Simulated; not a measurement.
## Electronic structure of CH$_{7}$AlFN in real space

The calculation's input:

```
crystal:
  periodic: [false, false, false]
  atoms:
    - {symbol: Al, position_ang: [-0.801785, 0.266039, -0.252657]}
    - {symbol: H, position_ang: [-1.428376, 1.688652, 0.122051]}
    - {symbol: C, position_ang: [0.712761, 0.136785, -1.490605]}
    - {symbol: F, position_ang: [-1.910834, -0.998577, -0.299873]}
    - {symbol: H, position_ang: [0.663960, 0.390020, 1.927541]}
    - {symbol: N, position_ang: [-0.003019, -0.278127, 1.555912]}
    - {symbol: H, position_ang: [0.407914, 0.383835, -2.512800]}
    - {symbol: H, position_ang: [1.519376, 0.832676, -1.233021]}
    - {symbol: H, position_ang: [1.144228, -0.869407, -1.528978]}
    - {symbol: H, position_ang: [-0.761023, -0.371108, 2.225352]}
    - {symbol: H, position_ang: [0.456798, -1.180790, 1.486979]}
basis:
  gaussian: {orbitals: def2-TZVPP}
hamiltonian: {xc: pbe0, dispersion: d4}
output: {orbitals: {seedname: orbitals}}
```

Launched as:

```sh
dft run in.yaml --threads 4 --pin off --events-out ev --progress --plain --max-ram 9574MiB
```

The reactant side of a reaction path; geometry: PBE0-D4/def2-TZVP.

Level of theory: RKS PBE0-D4/def2-TZVPP.

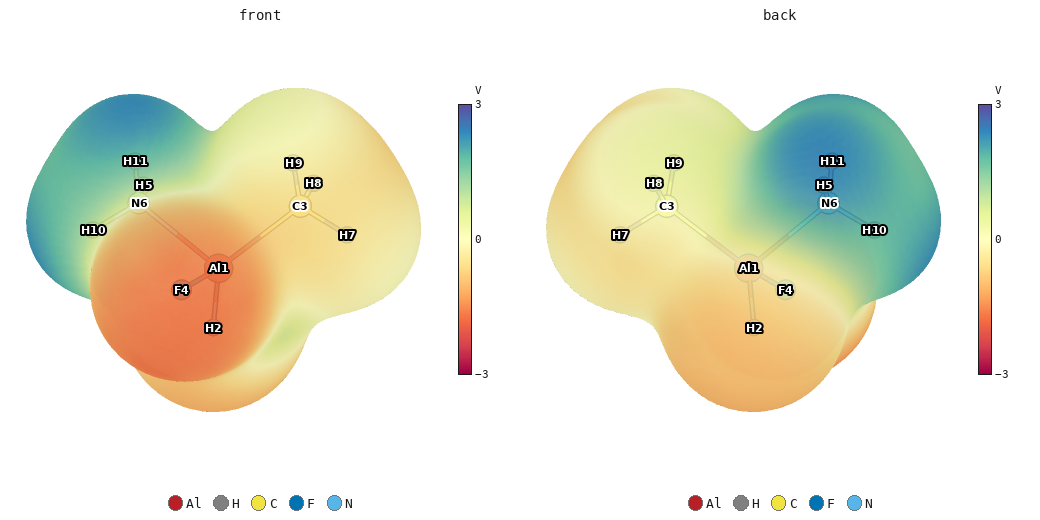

Figure 1. The electrostatic potential painted on the density surface at 0.001 e/bohr³, seen from the front and from behind; red is negative and blue positive.

### Where is the surface potential most negative and most positive?

The most negative region (about −1.7 V, or −39 kcal/mol for a unit charge) lies over F4, the most positive (about +2.4 V, or +55 kcal/mol for a unit charge) over H5.

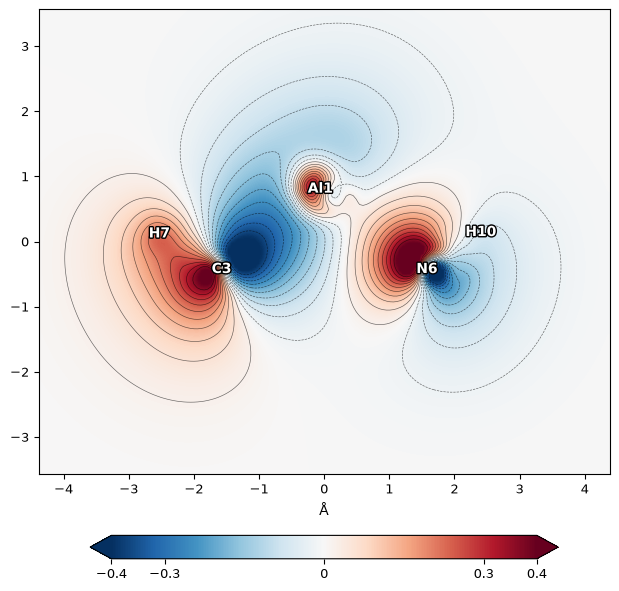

Figure 2. The HOMO−1 on the plane of atoms C3, Al1 and N6 (values in Å⁻³ᐟ²; the overall sign is arbitrary).

### Describe this orbital and give its energy.

Its weight (Hirshfeld) is mainly on Al1 (about 30 %), H2 (about 25 %), C3 (about 20 %), N6 (about 10 %) and F4 (about 10 %). Its energy is −8.56 eV.

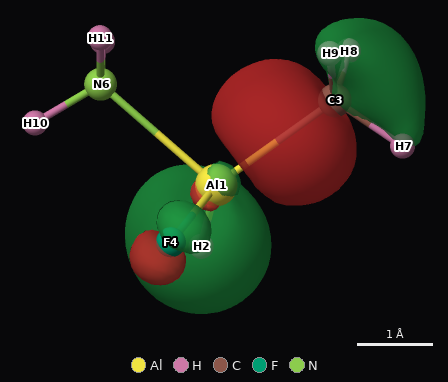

Figure 3. The HOMO at ±0.15 Å⁻³ᐟ² (green and red are the two phases), seen across its widest extent.

### Where does this orbital lie, and at what energy?

It lies mainly on C3 (about 35 %), H2 (about 25 %) and Al1 (about 25 %). Its energy is −7.23 eV.

Timing: the PBE0-D4/def2-TZVPP run behind this (11 atoms in its input) took 2 s on 4 threads of Intel Xeon at 2.7 GHz. The host was shared with other jobs. The program was a development build.
